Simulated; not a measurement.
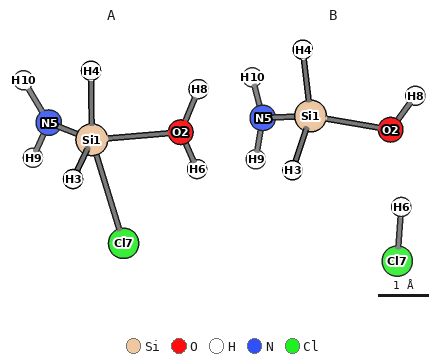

Two geometries of SiNH₆OCl (started from a transition state, displaced along its imaginary mode), drawn at one scale. One is the start of a relaxation, the other its converged end. The picture is a ball-and-stick view, seen from a free direction.

These are results of an electronic-structure code, RKS PBE0-D4/def2-TZVP, not measurements. Set-up: force threshold 0.005 eV/Å; at most 200 steps.

> Which of the two is the end point?

Structure B is the relaxed one. The energy falls by 18.7 kcal/mol in 38 accepted moves (46 points after the start). The largest force component goes from 0.92 to 0.0037 eV/Å. The line search rejected the trial steps at points 4, 18, 21, 27, 30, 32, 44, 45 of the run, counted from 0. Cl7 moves most after the best rigid fit: 1.26 Å. Largest moves by element: Cl 1.26 Å, H 0.86 Å, Si 0.53 Å, N 0.29 Å, O 0.29 Å. Near-neighbour distances that change, for instance: Si1–Cl7 2.424 → 3.883 Å, H6–Cl7 2.141 → 1.306 Å, O2–H6 1.003 → 1.806 Å, Si1–O2 1.827 → 1.672 Å. New bonds form, among them: H6–Cl7 (2.14 → 1.31 Å). Bonds break, among them: O2–H6 (1.00 → 1.81 Å), Si1–Cl7 (2.42 → 3.88 Å). Bond angles that change, for instance: H3–Si1–N5 130.1° → 110.1°, O2–Si1–H4 88.4° → 108.3°, H3–Si1–H4 101.0° → 114.2°.

Cost: the PBE0-D4/def2-TZVP run behind this (10 atoms in its input) took 1.7 min of wall time on 4 threads of Arm Neoverse V2. Command: `dft run in.yaml --threads 4 --pin off --events-out ev --progress --plain --max-ram 9574MiB`. The host was shared, and the program was a development build.
